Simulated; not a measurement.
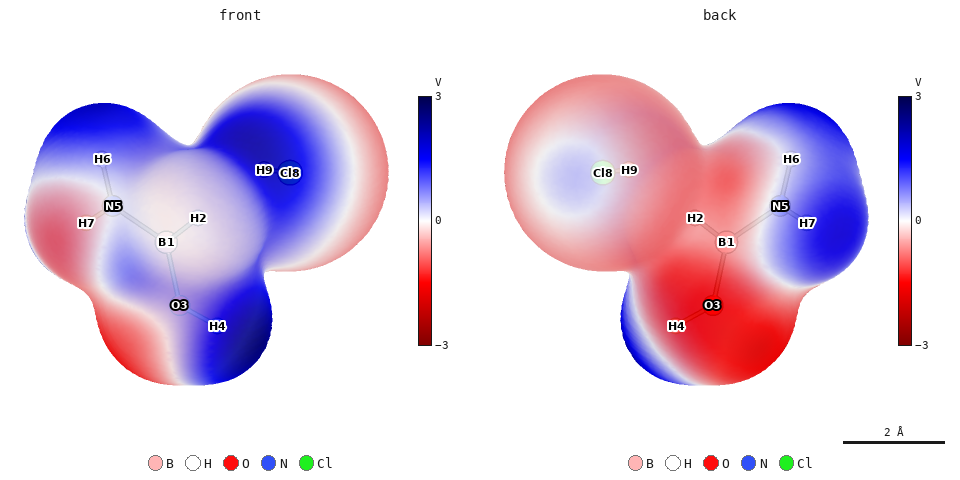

BH$_{4}$NO···HCl. The electrostatic potential painted on the density surface at 0.002 e/bohr³, seen from the front and from behind; the colour scale runs from red (negative) to blue (positive).

Not at a stationary point (largest force 1.6 eV/Å).

Computed with RHF/cc-pVDZ.

```yaml
atoms:
  - { symbol: B, position_ang: [-0.1351, -0.2932, -0.1948] }
  - { symbol: H, position_ang: [-0.1003, -0.5189, 0.9822] }
  - { symbol: O, position_ang: [1.0064, -0.1907, -0.9297] }
  - { symbol: H, position_ang: [1.7971, -0.2525, -0.4202] }
  - { symbol: N, position_ang: [-1.3782, -0.1987, -0.8251] }
  - { symbol: H, position_ang: [-2.2421, -0.2331, -0.3297] }
  - { symbol: H, position_ang: [-1.4673, 0.0322, -1.7935] }
  - { symbol: Cl, position_ang: [0.1007, 2.4082, 1.2574] }
  - { symbol: H, position_ang: [-0.1700, 1.1958, 1.7133] }
```

Where is the surface potential most negative and most positive?

Answer. The most negative region (about −1.6 V) lies over O3, the most positive (about +2.6 V) over H4. Cl8 shows a σ-hole: about +0.2 V at the tip opposite its bond, against about −0.7 V on its flanks. O3 is a likely acceptor of a hydrogen bond.

Time and hardware: a run of the calculation behind this (9 atoms in its input) took 23 s of wall time on one thread of Arm Neoverse V2, with a peak memory of 0.15 GiB. Launch command: `dft run input.yaml --threads 1 --pin off --max-ram 2048MiB --backend cpu --events-out ev --progress --plain --runs-dir out`. The host was shared, and the program was a development build.
